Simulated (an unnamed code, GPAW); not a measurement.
# Work function of B/W(110) at several levels, part 2 of 3

How far do functional and basis move the work function of B/W(110)?

GPAW 26.7.0 and the unnamed code; unnamed-code plane waves; slab in vacuum with a dipole correction, relaxation (the session's first sound run).

So far: Set-up; Relaxation.

### 2. Relaxation (continued)

The electrostatic potential energy of an electron (with the applied field's), less the Fermi level, planar mean oscillates, so the rows of the table below give means over windows of 2.27 Å about each position, cut where the curve ends. Its maxima inside the range that stand out by 2 % of the span (Å: eV): 8.1: -2.74, 10.4: -2.57, 12.7: -2.56, 14.8: -3.54. Its minima: 7.0: -21.9, 9.2: -22.4, 11.5: -22.2, 13.8: -22.4, 15.5: -8.70.

The electrostatic potential energy of an electron (with the applied field's), less the Fermi level, planar mean by z; means over each step:

```
z (Å)  electrostatic potential energy of an electron (with the applied field's), less the Fermi level, planar mean (eV)
 1.14                                                                                                              4.92
 3.41                                                                                                              4.87
 5.68                                                                                                             -2.07
 7.95                                                                                                             -12.7
10.22                                                                                                             -12.5
12.49                                                                                                             -12.5
14.76                                                                                                             -10.6
17.03                                                                                                              3.67
19.30                                                                                                              5.15
21.57                                                                                                              5.14
```

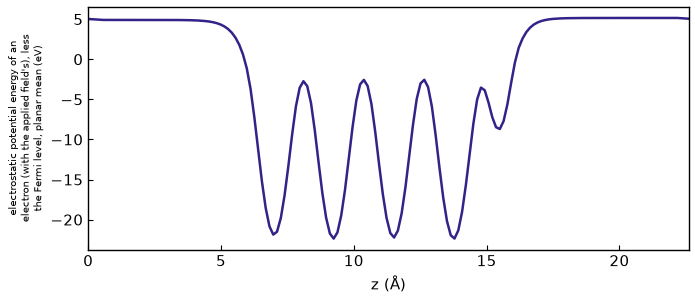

Electrostatic potential energy of an electron (with the applied field's), less the Fermi level, planar mean against z.

The valence density, planar mean oscillates, so the rows of the table below give means over windows of 2.27 Å about each position, cut where the curve ends. Its maxima inside the range that stand out by 2 % of the span (Å: e/Å³): 7.0: 1.50, 9.2: 1.49, 11.5: 1.50, 13.8: 1.49. Its minima: 8.1: 0.352, 10.4: 0.335, 12.7: 0.342.

The valence density, planar mean by z; means over each step:

```
z (Å)  valence density, planar mean (e/Å³)
 1.14                               4.3e-6
 3.41                              0.00116
 5.68                                0.313
 7.95                                0.896
10.22                                0.876
12.49                                0.883
14.76                                0.664
17.03                               0.0481
19.30                               1.3e-4
```

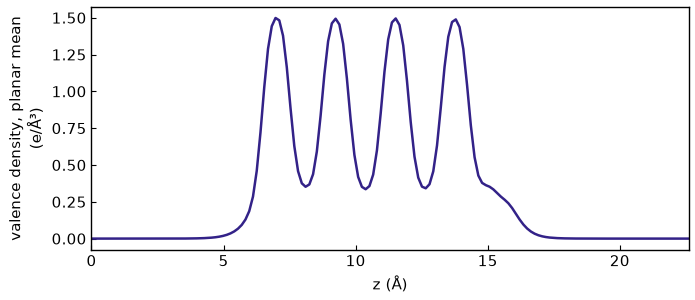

Valence density, planar mean, plotted against z.

The relaxation lowered the energy of the cell by 0.327 eV.

### 3. Plane waves, PBE

The work function is the vacuum plateau of the electrostatic potential less the Fermi level; a dipole layer lets the two faces have plateaus of their own.

This step: GPAW, PAW setups; slab in vacuum (GPAW 26.7.0).

File run.py:

```python
import json
import numpy as np
from ase import Atoms
from gpaw import GPAW, PW

slab = Atoms(
    ['W', 'W', 'W', 'W', 'B'],
    positions=[
        [0.00000, 0.00000, 7.00000],
        [2.23446, 0.00000, 9.23446],
        [0.00000, 0.00000, 11.50071],
        [2.23446, 0.00000, 13.75767],
        [1.11723, 0.79000, 15.46646]],
    cell=[[2.23446, -1.58, 0.0], [2.23446, 1.58, 0.0], [0.0, 0.0, 22.74771]],
    pbc=[True, True, False])

slab.calc = GPAW(mode=PW(500), xc='PBE', kpts={'size': (12, 12, 1), 'gamma': True},
                 occupations={'name': 'fermi-dirac', 'width': 0.1}, nbands='140%',
                 convergence={'density': 1e-05}, maxiter=200,
                 poissonsolver={'dipolelayer': 'xy'},
                 symmetry={'tolerance': 1e-3}, txt='slab.txt')
result = {}
energy = slab.get_potential_energy()
fermi = slab.calc.get_fermi_level()
v = slab.calc.get_electrostatic_potential().mean((0, 1)) - fermi
n = slab.calc.get_pseudo_density().mean((0, 1))
L = slab.cell[2, 2]
z = np.arange(len(v)) * L / len(v)
low, high = slab.positions[:, 2].min(), slab.positions[:, 2].max()
below, above = np.interp([low - 4.8, high + 4.8], z, v)
slopes = [np.interp(x, z, np.gradient(v, z)) for x in (low - 4.8, high + 4.8)]
eps = np.array([[slab.calc.get_eigenvalues(k, s) for k in range(len(slab.calc.get_ibz_k_points()))]
                for s in range(slab.calc.get_number_of_spins())]) - fermi
top, bottom = eps[eps < 0].max(), eps[eps > 0].min()
dipole = slab.get_dipole_moment()[2]
print(f'energy {energy:.4f} eV, Fermi level {fermi:.4f} eV, dipole {dipole:.5f} e A')
print(f'potential 4.8 A off the faces, from the Fermi level: lower {below:.4f} eV, upper {above:.4f} eV')
print(f'slope of the potential there: lower {slopes[0]:.5f}, upper {slopes[1]:.5f} eV/A')
print(f'nearest levels on the mesh: {top:.4f} and {bottom:.4f} eV')
print('magnetic moment', round(slab.get_magnetic_moment(), 3))
result.update(energy=energy, fermi=fermi, dipole=dipole, below=below, above=above, slopes=slopes, edges=[top, bottom],
              z=z.tolist(), v=v.tolist(), n=n.tolist(), positions=slab.positions.tolist(),
              forces=slab.get_forces(apply_constraint=False).tolist(), moments=slab.get_magnetic_moments().tolist())
json.dump(result, open('result.json', 'w'))
```

Launch:

```console
$ OMP_NUM_THREADS=1 OPENBLAS_NUM_THREADS=2 python run.py
```

Numbers of over 12 decimals in the logs are rounded to 6 here.

Log:

```text
energy -48.5070 eV, Fermi level 3.4613 eV, dipole -0.00937 e A
potential 4.8 A off the faces, from the Fermi level: lower 4.9083 eV, upper 5.1521 eV
slope of the potential there: lower -0.00147, upper 0.00025 eV/A
nearest levels on the mesh: -0.0114 and 0.0184 eV
magnetic moment 0.0
```

This step gave:

- dipole along the normal: -0.009368 e·Å
- levels nearest the Fermi level on the mesh: -0.01139, 0.01840 eV from the Fermi level
- upper work function: 5.152 eV
- lower work function: 4.908 eV

The electrostatic potential energy of an electron (without an applied field's), less the Fermi level, planar mean oscillates, so the rows of the table below give means over windows of 2.27 Å about each position, cut where the curve ends. Its maxima inside the range that stand out by 2 % of the span (Å: eV): 8.2: -2.76, 10.3: -2.60, 12.6: -2.55, 14.9: -3.40. Its minima: 7.0: -29.3, 9.2: -29.7, 11.5: -29.6, 13.7: -29.8, 15.4: -11.1.

The electrostatic potential energy of an electron (without an applied field's), less the Fermi level, planar mean by z; means over each step:

```
z (Å)  electrostatic potential energy of an electron (without an applied field's), less the Fermi level, planar mean (eV)
 1.14                                                                                                                4.92
 3.41                                                                                                                4.87
 5.68                                                                                                               -2.46
 7.95                                                                                                               -14.7
10.22                                                                                                               -14.5
12.49                                                                                                               -14.5
14.76                                                                                                               -12.3
17.03                                                                                                                3.71
19.30                                                                                                                5.15
21.57                                                                                                                5.15
```

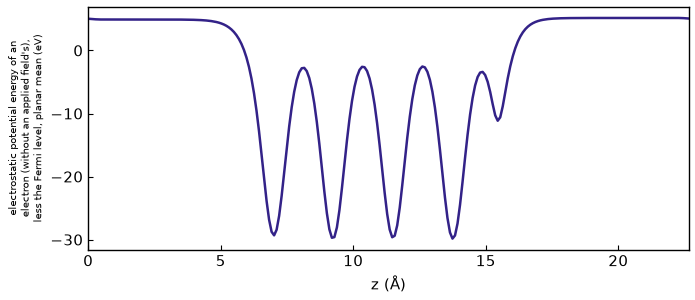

Electrostatic potential energy of an electron (without an applied field's), less the Fermi level, planar mean against z.

The pseudo valence density, planar mean oscillates, so the rows of the table below give means over windows of 2.27 Å about each position, cut where the curve ends. Its maxima inside the range that stand out by 2 % of the span (Å: e/Å³): 7.0: 1.86, 9.3: 1.83, 11.6: 1.82, 13.8: 1.80. Its minima: 8.2: 0.356, 10.4: 0.340, 12.7: 0.348.

Pseudo valence density, planar mean against z; means over each step:

```
z (Å)  pseudo valence density, planar mean (e/Å³)
 1.14                                      4.3e-6
 3.41                                     0.00118
 5.68                                       0.293
 7.95                                       0.899
10.22                                       0.876
12.49                                       0.884
14.76                                       0.679
17.03                                      0.0485
19.30                                      1.3e-4
```

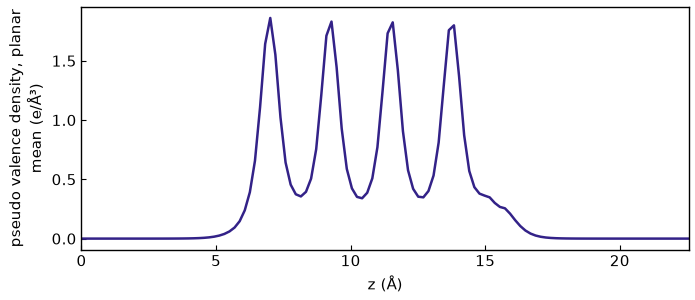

Pseudo valence density, planar mean against z.

Force by atom:

```
atom  x (eV/Å)  y (eV/Å)  z (eV/Å)   size
  W1     0.000     0.000     0.379  0.379
  W2     0.000     0.000    -0.348  0.348
  W3     0.000     0.000     0.013  0.013
  W4     0.000     0.000    -0.045  0.045
  B5     0.000     0.000     0.003  0.003
```

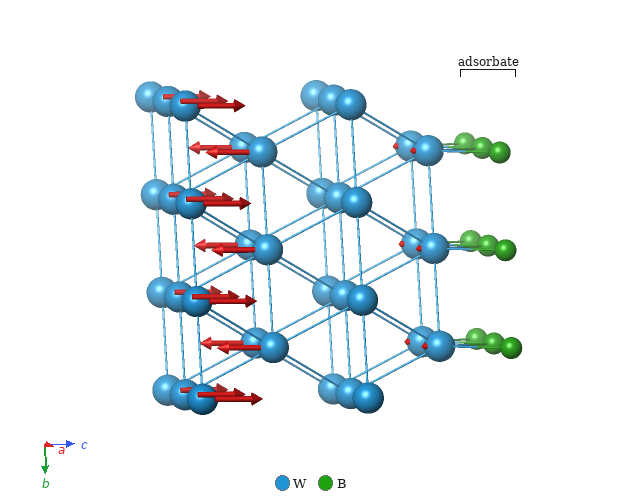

Force as arrows, the longest 0.379 eV/Å. 2×3×1 cells are drawn. Some periodic images of atoms are drawn too.

The potential is flat to 0.001 eV/Å where it is read, so the vacuum is wide enough. The geometry is the other program's minimum; here the largest force on a free atom is 0.045 eV/Å.

### 4. OptPBE vdW: xc = "optPBE-vdW"

The same geometry under optPBE-vdW, to see how far the functional moves the levels against the vacuum (the van der Waals functionals take revPBE setups).

Edit run.py of step 3 so:

```diff
@@ -16,3 +16,3 @@
 
-slab.calc = GPAW(mode=PW(500), xc='PBE', kpts={'size': (12, 12, 1), 'gamma': True},
+slab.calc = GPAW(mode=PW(500), xc='optPBE-vdW', kpts={'size': (12, 12, 1), 'gamma': True},
                  occupations={'name': 'fermi-dirac', 'width': 0.1}, nbands='140%',
```

Log:

```text
energy -116.5320 eV, Fermi level 3.3669 eV, dipole -0.01129 e A
potential 4.8 A off the faces, from the Fermi level: lower 5.0647 eV, upper 5.3580 eV
slope of the potential there: lower -0.00236, upper 0.00036 eV/A
nearest levels on the mesh: -0.0044 and 0.0093 eV
magnetic moment 0.0
```

Numbers from this step:

* dipole along the normal: -0.01129 e·Å
* levels nearest the Fermi level on the mesh: -0.004437, 0.009309 eV from the Fermi level
* upper work function: 5.358 eV
* lower work function: 5.065 eV

The electrostatic potential energy of an electron (without an applied field's), less the Fermi level, planar mean oscillates, so the rows of the table below give means over windows of 2.27 Å about each position, cut where the curve ends. Its maxima inside the range that stand out by 2 % of the span (Å: eV): 8.2: -2.84, 10.3: -2.66, 12.6: -2.61, 14.9: -3.41. Its minima: 7.0: -29.3, 9.2: -29.6, 11.5: -29.5, 13.7: -29.8, 15.4: -11.1.

Table of electrostatic potential energy of an electron (without an applied field's), less the Fermi level, planar mean by z; means over each step:

```
z (Å)  electrostatic potential energy of an electron (without an applied field's), less the Fermi level, planar mean (eV)
 1.14                                                                                                                5.08
 3.41                                                                                                                5.02
 5.68                                                                                                               -2.41
 7.95                                                                                                               -14.7
10.22                                                                                                               -14.5
12.49                                                                                                               -14.5
14.76                                                                                                               -12.3
17.03                                                                                                                3.86
19.30                                                                                                                5.35
21.57                                                                                                                5.35
```

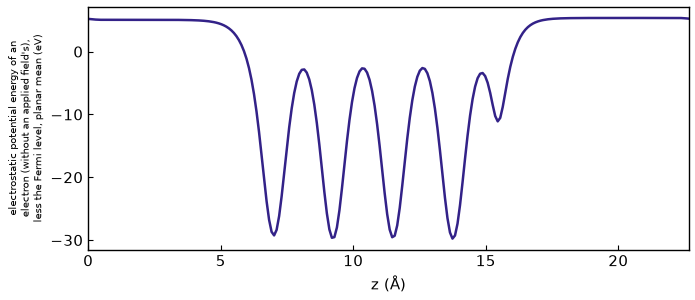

Electrostatic potential energy of an electron (without an applied field's), less the Fermi level, planar mean, plotted against z.

The pseudo valence density, planar mean oscillates, so the rows of the table below give means over windows of 2.27 Å about each position, cut where the curve ends. Its maxima inside the range that stand out by 2 % of the span (Å: e/Å³): 7.0: 1.86, 9.3: 1.83, 11.6: 1.83, 13.8: 1.80. Its minima: 8.2: 0.353, 10.4: 0.337, 12.7: 0.345.

Table of pseudo valence density, planar mean by z; means over each step:

```
z (Å)  pseudo valence density, planar mean (e/Å³)
 1.14                                      6.9e-6
 3.41                                     0.00132
 5.68                                       0.293
 7.95                                       0.899
10.22                                       0.877
12.49                                       0.884
14.76                                       0.679
17.03                                      0.0486
19.30                                      1.7e-4
```

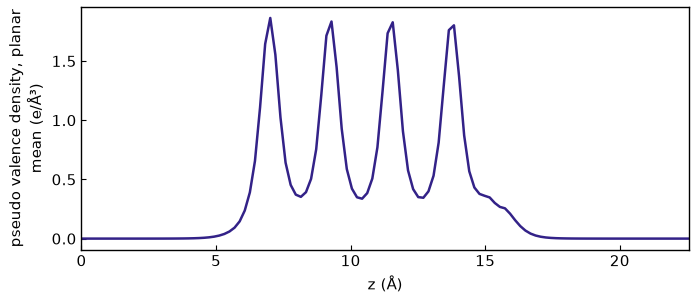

Pseudo valence density, planar mean, plotted against z.

Force by atom:

```
atom  x (eV/Å)  y (eV/Å)  z (eV/Å)   size
  W1     0.000     0.000     0.087  0.087
  W2     0.000     0.000    -0.334  0.334
  W3     0.000     0.000     0.005  0.005
  W4     0.000     0.000     0.032  0.032
  B5     0.000     0.000     0.210  0.210
```

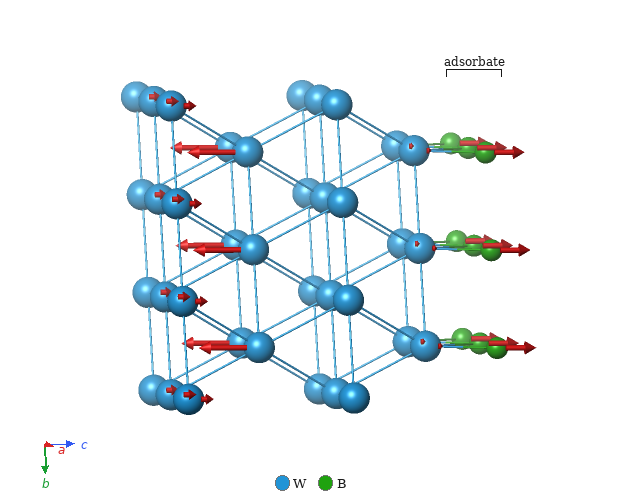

Force as arrows, the longest 0.334 eV/Å. 2×3×1 cells are drawn. Some periodic images of atoms are drawn too.

The upper face's work function is 5.358 eV, against 5.152 eV in the first plane-wave PBE run at this geometry.

### 5. Self-consistent run: xc = "vdW-DF2"

The same geometry under vdW-DF2, to see how far the functional moves the levels against the vacuum (the van der Waals functionals take revPBE setups).

Edit run.py of step 4 so:

```diff
@@ -16,3 +16,3 @@
 
-slab.calc = GPAW(mode=PW(500), xc='optPBE-vdW', kpts={'size': (12, 12, 1), 'gamma': True},
+slab.calc = GPAW(mode=PW(500), xc='vdW-DF2', kpts={'size': (12, 12, 1), 'gamma': True},
                  occupations={'name': 'fermi-dirac', 'width': 0.1}, nbands='140%',
```

Log:

```text
energy -648.2577 eV, Fermi level 3.4039 eV, dipole -0.01535 e A
potential 4.8 A off the faces, from the Fermi level: lower 5.1318 eV, upper 5.5291 eV
slope of the potential there: lower -0.00316, upper 0.00093 eV/A
nearest levels on the mesh: -0.0043 and 0.0011 eV
magnetic moment 0.0
```

Numbers from this step:

```
dipole along the normal                    : -0.01535 e·Å
levels nearest the Fermi level on the mesh : -0.004346, 0.001051 eV from the Fermi level
upper work function                        : 5.529 eV
lower work function                        : 5.132 eV
```

The electrostatic potential energy of an electron (without an applied field's), less the Fermi level, planar mean oscillates, so the rows of the table below give means over windows of 2.27 Å about each position, cut where the curve ends. Its maxima inside the range that stand out by 2 % of the span (Å: eV): 8.2: -3.10, 10.3: -2.93, 12.6: -2.88, 14.9: -3.48. Its minima: 7.0: -29.5, 9.2: -29.9, 11.5: -29.8, 13.7: -30.1, 15.4: -11.0.

Table of electrostatic potential energy of an electron (without an applied field's), less the Fermi level, planar mean by z; means over each step:

```
z (Å)  electrostatic potential energy of an electron (without an applied field's), less the Fermi level, planar mean (eV)
 1.14                                                                                                                5.15
 3.41                                                                                                                5.08
 5.68                                                                                                               -2.50
 7.95                                                                                                               -15.0
10.22                                                                                                               -14.8
12.49                                                                                                               -14.8
14.76                                                                                                               -12.4
17.03                                                                                                                4.01
19.30                                                                                                                5.52
21.57                                                                                                                5.52
```

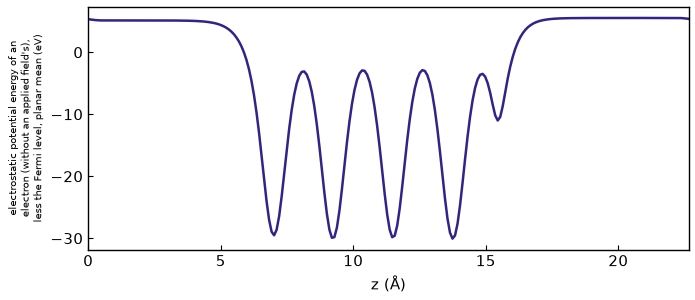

Electrostatic potential energy of an electron (without an applied field's), less the Fermi level, planar mean against z.

The upper face's work function is 5.529 eV, against 5.152 eV in the first plane-wave PBE run at this geometry.

### 6. Self-consistent run: xc = "revPBE"

The same geometry under revPBE, to see how far the functional moves the levels against the vacuum.

Edit run.py of step 5 so:

```diff
@@ -16,3 +16,3 @@
 
-slab.calc = GPAW(mode=PW(500), xc='vdW-DF2', kpts={'size': (12, 12, 1), 'gamma': True},
+slab.calc = GPAW(mode=PW(500), xc='revPBE', kpts={'size': (12, 12, 1), 'gamma': True},
                  occupations={'name': 'fermi-dirac', 'width': 0.1}, nbands='140%',
```

Log:

```text
energy -46.5617 eV, Fermi level 3.5423 eV, dipole -0.01018 e A
potential 4.8 A off the faces, from the Fermi level: lower 4.7975 eV, upper 5.0620 eV
slope of the potential there: lower -0.00158, upper 0.00027 eV/A
nearest levels on the mesh: -0.0177 and 0.0178 eV
magnetic moment 0.0
```

Numbers from this step:

- dipole along the normal: -0.01018 e·Å
- levels nearest the Fermi level on the mesh: -0.01772, 0.01780 eV from the Fermi level
- upper work function: 5.062 eV
- lower work function: 4.798 eV

The electrostatic potential energy of an electron (without an applied field's), less the Fermi level, planar mean oscillates, so the rows of the table below give means over windows of 2.27 Å about each position, cut where the curve ends. Its maxima inside the range that stand out by 2 % of the span (Å: eV): 8.2: -2.83, 10.3: -2.66, 12.6: -2.61, 14.9: -3.48. Its minima: 7.0: -29.4, 9.2: -29.8, 11.5: -29.7, 13.7: -29.9, 15.4: -11.2.

Table of electrostatic potential energy of an electron (without an applied field's), less the Fermi level, planar mean by z; means over each step:

```
z (Å)  electrostatic potential energy of an electron (without an applied field's), less the Fermi level, planar mean (eV)
 1.14                                                                                                                4.81
 3.41                                                                                                                4.76
 5.68                                                                                                               -2.54
 7.95                                                                                                               -14.8
10.22                                                                                                               -14.6
12.49                                                                                                               -14.6
14.76                                                                                                               -12.4
17.03                                                                                                                3.64
19.30                                                                                                                5.06
21.57                                                                                                                5.06
```

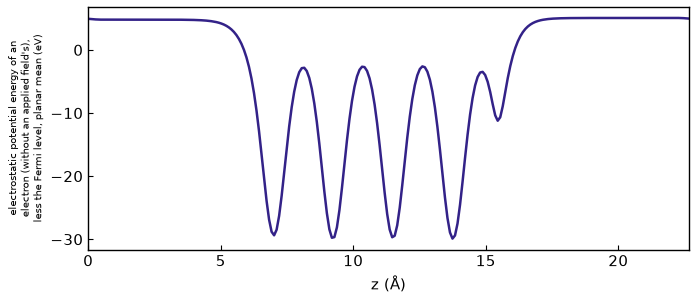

Electrostatic potential energy of an electron (without an applied field's), less the Fermi level, planar mean against z.

The upper face's work function is 5.062 eV, against 5.152 eV in the first plane-wave PBE run at this geometry.

(Part 2 of 3 ends here.)

[Logs are printed without paths, hosts, clocks, repeated set-up lines and the standing remarks that a program may print on its own settings, such as how far it seeks lower states.]

[Hosts, paths, dates, database ids (printed as entryN), source tags and the programs' standing remarks are cut or masked in the printed files.]
